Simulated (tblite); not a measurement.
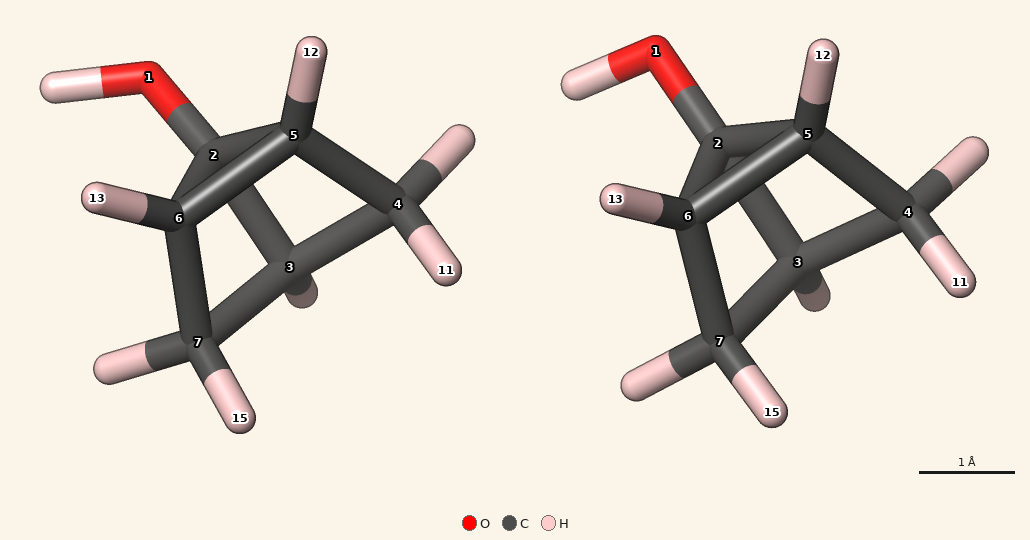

Two geometries of C6H8O, drawn at one scale. One is the start of a relaxation, the other its converged end. Style: stick. Shown face on.

Theory: GFN2-xTB geometry optimisation, gas phase (tblite 0.8.0). 

Which geometry has the lower energy?

Answer. The right one is the relaxed one. After 51 geometry steps the energy has fallen by 24.2 kcal/mol. The atom that moves furthest after the best rigid fit is the O atom (0.29 Å). By element the largest moves are O 0.29 Å, H 0.27 Å, C 0.17 Å. Among the contacts that change: C–C 1.469 → 1.569 Å, C–O 1.320 → 1.366 Å, C–C 1.455 → 1.497 Å, C–C 1.467 → 1.505 Å. Bond angles that change, for instance: C–C–C 116.7° → 102.9°, C–C–H 108.4° → 117.8°, C–O–H 117.7° → 110.0°. Groups turn about C–O by about 30°. The run took 0.19 s on 1 thread of Arm Neoverse V2, with other jobs on the host.
